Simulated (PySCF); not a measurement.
# C2H8BF2NSi: runs on many settings

Which settings matter for C2H8BF2NSi (`CN([SiH3])CB(F)F`)?

The runs use PySCF 2.14.0, with density-fitted response routines of our own; the level of theory stands in each step. All values are computed, except where a source is named. Atoms are numbered from 0 throughout.

### Step 1. Starting geometry

15 atoms, charge 0, multiplicity 1; geometry from: GFN2-xTB.

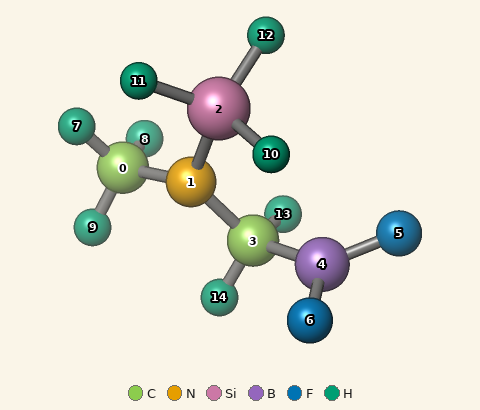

As it starts; carbon green, nitrogen amber, silicon pink, boron purple, fluorine blue, hydrogen teal, atoms numbered.

### Step 2. NMR shieldings: PBE0/pcSseg-1

Job settings and geometry (Å):

```
{"job": {"kind": "nmr", "xc": "PBE0", "basis": "pcSseg-1"}, "charge": 0, "multiplicity": 1}
C     -0.913124    -1.558351    -0.526824
N     -0.266200    -0.394879     0.029981
Si    -1.164207     0.883853     0.748389
C      1.029578    -0.138971    -0.580859
B      1.813054     1.035960     0.146643
F      1.918103     2.247184    -0.361280
F      2.482098     0.870144     1.266767
H     -1.846931    -1.737987    -0.001011
H     -1.130292    -1.435270    -1.594773
H     -0.267715    -2.433196    -0.407782
H     -0.182165     1.649110     1.518716
H     -2.149490     0.207747     1.588521
H     -1.849263     1.788658    -0.191771
H      0.906334     0.090779    -1.651144
H      1.615804    -1.066792    -0.522453
```

With the program's defaults for keys left out, this is: GIAO PBE0/pcSseg-1 NMR shielding, non-relativistic, gas phase.

On the command line:

```sh
> OMP_NUM_THREADS=1 python probes_run.py task.json out
```

The driver reads the jobs from task.json and runs them one after another.

Standard output:

```text
coarse grid: 13080 points
cycle   1  E = -649.2522625546  dE =  6.633e-01  |g| = 6.549e-01  |ddm| = 3.346e+00
cycle   2  E = -649.1929773212  dE =  5.929e-02  |g| = 9.217e-01  |ddm| = 9.625e-01
cycle   3  E = -649.3261370011  dE = -1.332e-01  |g| = 5.319e-02  |ddm| = 5.678e-01
cycle   4  E = -649.3265491604  dE = -4.122e-04  |g| = 2.830e-02  |ddm| = 5.178e-02
cycle   5  E = -649.3267037485  dE = -1.546e-04  |g| = 7.024e-03  |ddm| = 2.273e-02
cycle   6  E = -649.3267115856  dE = -7.837e-06  |g| = 2.477e-03  |ddm| = 7.453e-03
final grid: 122728 points
cycle   7  E = -649.3732118622  dE = -5.731e-05  |g| = 5.395e-03  |ddm| = 2.069e-02
cycle   8  E = -649.3732107311  dE =  1.131e-06  |g| = 5.908e-03  |ddm| = 7.114e-03
cycle   9  E = -649.3732175076  dE = -6.777e-06  |g| = 5.442e-04  |ddm| = 3.868e-03
cycle  10  E = -649.3732175525  dE = -4.494e-08  |g| = 2.130e-04  |ddm| = 4.621e-04
cycle  11  E = -649.3732175606  dE = -8.094e-09  |g| = 4.779e-05  |ddm| = 1.369e-04
cycle  12  E = -649.3732175610  dE = -4.313e-10  |g| = 1.361e-05  |ddm| = 5.486e-05
converged SCF energy = -649.3732175610

GIAO shielding tensors (ppm)
atom      isotropic    diamagn.    paramagn.     s11        s22        s33       span
  0 C      141.564     244.493    -102.929    118.794    120.381    185.517     66.723
  1 N      258.666     327.146     -68.480    226.422    263.179    286.396     59.974
  2 Si     392.486     882.225    -489.739    342.185    358.608    476.664    134.480
  3 C      144.253     250.606    -106.353    125.092    130.385    177.283     52.190
  4 B       73.989     193.179    -119.190     53.812     80.862     87.292     33.480
  5 F      231.759     467.210    -235.451     54.999    282.205    358.073    303.074
  6 F      236.456     467.737    -231.281     60.694    281.778    366.895    306.202
  7 H       28.834      29.994      -1.161     24.255     26.920     35.326     11.071
  8 H       29.195      29.424      -0.229     24.993     26.905     35.686     10.693
  9 H       29.127      29.578      -0.451     24.760     26.835     35.785     11.025
 10 H       27.126      31.370      -4.244     23.233     27.433     30.712      7.480
 11 H       27.102      30.808      -3.706     23.560     25.367     32.377      8.817
 12 H       26.950      30.291      -3.342     23.767     24.376     32.705      8.938
 13 H       29.182      31.175      -1.993     26.015     27.041     34.489      8.474
 14 H       29.237      31.006      -1.769     25.911     27.145     34.656      8.745
```

Wall time 56 s (1 thread, shared host).

The references, computed at this level on geometries of the same kind, shield at (ppm): 1H TMS 31.72, 13C TMS 186.9, 29Si TMS 349.2, 19F CFCl3 170.9, 15N NH3 267.7, 11B BF3·OEt2 100.1. Their shielding less the atom's gives the shift. The references are single molecules in the gas phase, so shifts against H2O, NH3, PH3, H3PO4 or CFCl3 are not on the usual liquid scales and can be off by tens of ppm. Atoms listed in one row are averaged.

| atoms | environment | σ (ppm) | δ (ppm) | δ scaled to CDCl3 |
| --- | --- | --- | --- | --- |
| C0 | methyl carbon bonded to N | 141.6 | 45.4 | 42.4 |
| C3 | sp3 CH2 bonded to B and N | 144.3 | 42.7 | 39.7 |
| H10, H11, H12 | hydrogen on a silicon bonded to N | 27.06 | 4.66 | – |
| H7, H8, H9 | hydrogen on a methyl carbon bonded to N | 29.05 | 2.67 | 2.62 |
| H13, H14 | hydrogen on an sp3 CH2 bonded to B and N | 29.21 | 2.51 | 2.47 |
| N1 | nitrogen bonded to 2 C, Si | 258.7 | 9.1 | – |
| Si2 | silicon bonded to N, 3 H | 392.5 | -43.3 | – |
| B4 | boron bonded to C, 2 F | 74.0 | 26.1 | – |
| F5, F6 | fluorine bonded to B | 234.1 | -63.2 | – |

The scaled column applies a straight-line fit of computed shieldings to shifts measured in CDCl3, and one for carbons that bear F (root-mean-square error 0.16 ppm for H, 1.9 ppm for C).

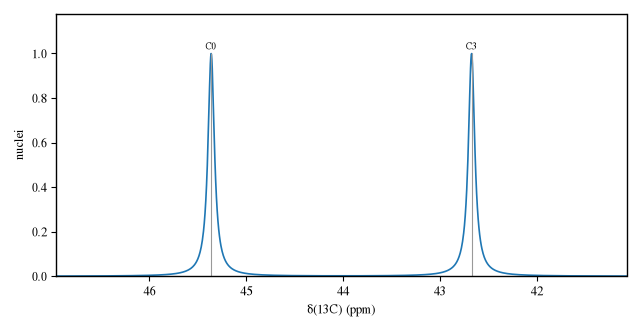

13C lines at the computed shifts, without couplings. Lines are broadened to a width of 0.08 ppm (Lorentzian).

Charges from the same density, by scheme (e):

| atoms | Mulliken | IAO | Hirshfeld | ESP fit |
| --- | --- | --- | --- | --- |
| C0 | -0.06 | -0.30 | -0.07 | -0.37 |
| N1 | -0.80 | -0.50 | -0.17 | -0.21 |
| Si2 | 0.63 | 0.74 | 0.34 | 0.48 |
| C3 | -0.19 | -0.34 | -0.10 | -0.55 |
| B4 | 0.72 | 0.73 | 0.31 | 0.78 |
| F5, F6 | -0.28 | -0.31 | -0.14 | -0.30 |

Mulliken charges:

C0 -0.06; N1 -0.80; Si2 0.63; C3 -0.19; B4 0.72; F5 -0.28; F6 -0.28; H7 0.12; H8 0.10; H9 0.11; H10 -0.11; H11 -0.10; H12 -0.10; H13 0.12; H14 0.13

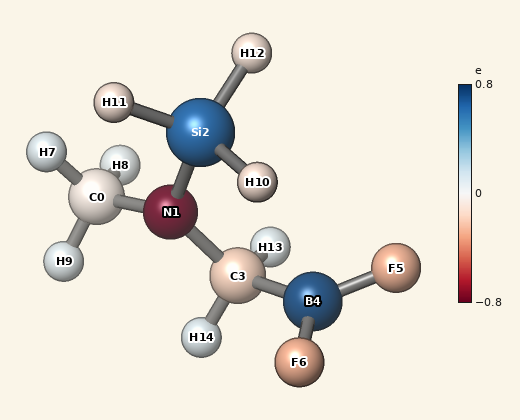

Mulliken charges, as colours on the atoms.

Mayer bond orders: C0–N1 0.95, N1–Si2 0.98, N1–C3 0.94, C3–B4 0.96, B4–F5 1.11, B4–F6 1.14.

### Step 3. Excited states and response: PBE0/def2-SVPD

The job, as its differences from that of step 2:

```diff
@@ -1,2 +1,2 @@
-{"job": {"kind": "nmr", "xc": "PBE0", "basis": "pcSseg-1"}, "charge": 0, "multiplicity": 1}
+{"job": {"kind": "uv", "xc": "PBE0", "basis": "def2-SVPD", "nstates": 6, "ntriplets": 2}, "charge": 0, "multiplicity": 1}
 C     -0.913124    -1.558351    -0.526824
```

Level: TDDFT PBE0/def2-SVPD, vertical, gas phase, core orbitals frozen in the response.

Standard output:

```text
coarse grid: 13080 points
cycle   1  E = -648.9304683465  dE =  6.181e-01  |g| = 6.086e-01  |ddm| = 5.436e+00
cycle   2  E = -648.8722596188  dE =  5.821e-02  |g| = 8.604e-01  |ddm| = 1.487e+00
cycle   3  E = -648.9994919161  dE = -1.272e-01  |g| = 5.342e-02  |ddm| = 7.691e-01
cycle   4  E = -648.9999386487  dE = -4.467e-04  |g| = 2.808e-02  |ddm| = 9.202e-02
cycle   5  E = -649.0000959537  dE = -1.573e-04  |g| = 7.138e-03  |ddm| = 3.570e-02
cycle   6  E = -649.0001050663  dE = -9.113e-06  |g| = 2.423e-03  |ddm| = 1.225e-02
final grid: 122728 points
cycle   7  E = -649.0778765790  dE = -5.348e-05  |g| = 4.540e-03  |ddm| = 1.123e-01
cycle   8  E = -649.0778758957  dE =  6.833e-07  |g| = 4.928e-03  |ddm| = 1.253e-02
cycle   9  E = -649.0778813208  dE = -5.425e-06  |g| = 5.065e-04  |ddm| = 5.322e-03
cycle  10  E = -649.0778813661  dE = -4.534e-08  |g| = 2.187e-04  |ddm| = 8.187e-04
cycle  11  E = -649.0778813750  dE = -8.878e-09  |g| = 5.155e-05  |ddm| = 2.763e-04
cycle  12  E = -649.0778813755  dE = -5.532e-10  |g| = 1.617e-05  |ddm| = 1.028e-04
converged SCF energy = -649.0778813755

Static polarisability (au): isotropic 72.636, principal 64.391 76.126 77.392

Singlet excitations
state   eV       nm        f      main configurations
  1   4.7435    261.4   0.00148   H->L 0.99
  2   5.9014    210.1   0.01660   H->L+1 0.95
  3   6.4470    192.3   0.01204   H->L+3 0.86
  4   6.4623    191.9   0.01695   H->L+2 0.84
  5   6.9141    179.3   0.00440   H->L+4 0.82, H->L+5 0.09, H->L+2 0.08
  6   6.9822    177.6   0.00332   H->L+5 0.73, H->L+6 0.10, H->L+4 0.10

Triplet excitations (Tamm-Dancoff, eV): 4.4982 5.7723
```

Run time: 71 s. Hardware: 1 thread, shared host.

The orbitals next to the gap, with their largest atomic shares:

| orbital | eV | atoms |
| --- | --- | --- |
| HOMO−3 | -10.04 | Si2 26 %, H10 15 %, H11 13 % |
| HOMO−2 | -9.91 | Si2 35 %, H12 22 %, H10 15 % |
| HOMO−1 | -9.75 | C3 21 %, Si2 19 %, H11 16 % |
| HOMO | -6.67 | N1 54 %, C0 8 %, Si2 8 % |
| LUMO | -0.55 | B4 26 %, Si2 14 %, F5 10 % |
| LUMO+1 | 0.35 | B4 34 %, Si2 14 %, C0 7 % |
| LUMO+2 | 0.95 | Si2 41 %, H12 11 %, B4 8 % |

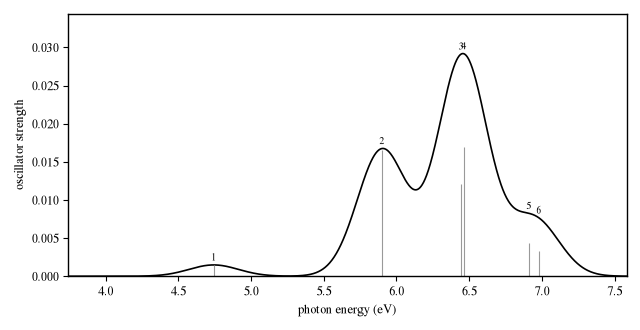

Absorption spectrum from the 6 singlet states computed; above the last one it falls off for lack of states. Lines are broadened to a width of 0.40 eV (Gaussian).

Ground-state properties from the same run:

| property | computed |
| --- | --- |
| dipole moment (D) | 2.15 |
| polarisability (Å³) | 10.76 |
| HOMO–LUMO gap (eV) | 6.12 |
| −ε(HOMO) (eV) | 6.67 |

### Step 4. NMR shieldings: PBE0/LANL2DZ

The job, as its differences from that of step 3:

```diff
@@ -1,2 +1,2 @@
-{"job": {"kind": "uv", "xc": "PBE0", "basis": "def2-SVPD", "nstates": 6, "ntriplets": 2}, "charge": 0, "multiplicity": 1}
+{"job": {"kind": "nmr", "xc": "PBE0", "basis": "LANL2DZ", "pop": true, "scf": {"conv": 0.1, "max_cycle": 55}}, "charge": 0, "multiplicity": 1}
 C     -0.913124    -1.558351    -0.526824
```

Level: GIAO PBE0/LANL2DZ NMR shielding, non-relativistic, gas phase.

Standard output:

```text
final grid: 122728 points
cycle   1  E = -363.7268852215  dE = -6.393e-01  |g| = 7.617e-01  |ddm| = 4.087e+00
cycle   2  E = -363.6681555766  dE =  5.873e-02  |g| = 1.049e+00  |ddm| = 1.742e+00
cycle   3  E = -363.8791886850  dE = -2.110e-01  |g| = 9.033e-02  |ddm| = 8.598e-01
cycle   4  E = -363.8815671470  dE = -2.378e-03  |g| = 2.373e-02  |ddm| = 1.493e-01
converged SCF energy = -363.8815671470

GIAO shielding tensors (ppm)
atom      isotropic    diamagn.    paramagn.     s11        s22        s33       span
  0 C      150.751     250.550     -99.799    128.303    129.480    194.469     66.166
  1 N      275.411     316.066     -40.655    232.234    275.361    318.638     86.404
  2 Si         nan         nan         nan        nan        nan        nan        nan
  3 C      152.160     244.607     -92.447    130.188    138.444    187.849     57.660
  4 B       81.334     207.176    -125.842     57.434     84.660    101.907     44.473
  5 F      218.236     462.049    -243.814     21.288    258.272    375.147    353.860
  6 F      219.214     462.034    -242.821     20.092    256.450    381.099    361.007
  7 H       30.267      31.111      -0.844     25.085     28.651     37.064     11.979
  8 H       30.451      30.250       0.202     25.938     28.287     37.128     11.190
  9 H       30.358      30.651      -0.293     25.704     28.140     37.228     11.524
 10 H       28.921      31.062      -2.142     25.514     28.971     32.277      6.763
 11 H       28.501      30.427      -1.926     25.454     27.165     32.884      7.430
 12 H       28.212      29.412      -1.200     25.733     26.115     32.790      7.057
 13 H       30.332      29.573       0.759     27.077     28.328     35.590      8.514
 14 H       30.448      30.007       0.441     26.605     28.489     36.250      9.645
```

Run time: 20 s. Hardware: 1 thread, shared host.

A normal end doesn't make this result sound: the shieldings of some atoms came out as not-a-number; the SCF threshold of 0.1 Eh is far too loose; the basis LANL2DZ leaves the core to a potential or lacks core functions, which properties at the nuclei need.

(Continued in part 2 of 2.)
